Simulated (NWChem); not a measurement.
Energy and gradient calculation, with input and output: SnS

SnS, SMILES [S][Sn], computed with HF/def2-SVP, RHF, core potentials def2-SVP (NWChem 7.3.0).

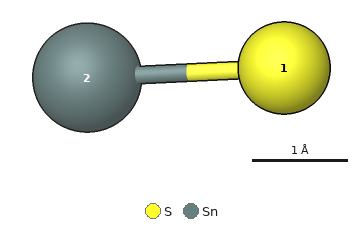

**Figure 1.** The structure (ball-and-stick view, seen at a tilt; atoms are numbered from 1 in the order of the input). Sticks mark near contacts.

## Input file
```python
from ase.io import read
from ase.calculators.nwchem import NWChem

atoms = read('a.xyz')

calc = NWChem(
    label='a',
    theory='scf',
    memory='2200 mb',
    basis='def2-SVP',
    basispar='spherical bse',
    scf={'nopen': '0', 'rhf': None, 'thresh': '1e-08', 'maxiter': '80'},
    **{'ecp bse': {'Sn library': 'def2-SVP'}},
)
atoms.calc = calc

forces = atoms.get_forces()
print(f"energy = {atoms.get_potential_energy():.6f} eV")
print("forces (eV/A):")
for s, f in zip(atoms.symbols, forces):
    print(f"{s:2s} {f[0]:10.5f} {f[1]:10.5f} {f[2]:10.5f}")
print("dipole (e A):", atoms.get_dipole_moment().round(4))
```

## File a.xyz
```
2
SSn gradient
S      0.000000     0.000000     0.000000
Sn     0.000000     0.000000     2.209026
```

## File a.nwi
```
title "a"

permanent_dir a

scratch_dir a

start a

geometry units angstrom nocenter noautosym noautoz
  S  0.0000000000000000e+00 0.0000000000000000e+00 0.0000000000000000e+00
  Sn 0.0000000000000000e+00 0.0000000000000000e+00 2.2090260000000002e+00
end

memory 2200 mb

basis spherical bse noprint
   * library def2-SVP
end

scf
  nopen 0
  rhf
  thresh 1e-08
  maxiter 80
end
ecp bse
  Sn library def2-SVP
end

task scf gradient
```

Run as:
```bash
export ASE_NWCHEM_COMMAND="nwchem PREFIX.nwi > PREFIX.nwo"
python run.py
```

## Output
```
energy = -16620.472764 eV
forces (eV/A):
S    -0.00000   -0.00000    0.26667
Sn    0.00000    0.00000   -0.26667
dipole (e A): [0.    0.    0.797]
```

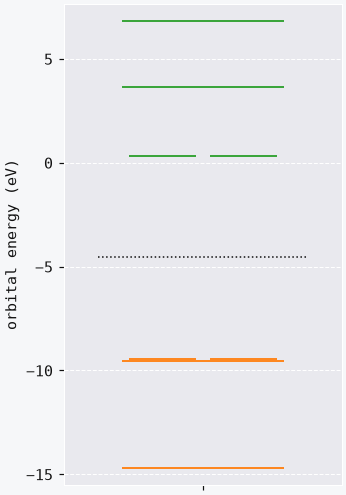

**Figure 2.** Orbital energies near the frontier; the dotted line parts filled from empty levels, and levels within 0.02 eV of each other stand side by side. Highest filled −9.43 eV, lowest empty 0.32 eV, 9.75 eV apart.

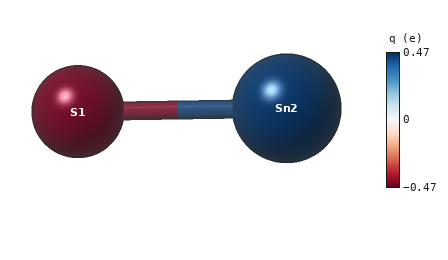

**Figure 3.** Mulliken charges, as the colour of each atom (ball-and-stick view, seen at an oblique angle; atoms are numbered from 1 in the order of the input). By element: S −0.45 and Sn +0.45 e.

## Results in brief

```csv
quantity,value
outcome,converged
total energy,−610.791113 hartree
basis functions,44
largest force,0.267 eV/Å
HOMO,−9.43 eV
LUMO,0.32 eV
dipole moment,3.83 D
hardware,"1 thread of Intel Xeon (Granite Rapids), 16 GiB of memory available, shared host"
wall time,5.7 s
peak memory,0.096 GiB
```
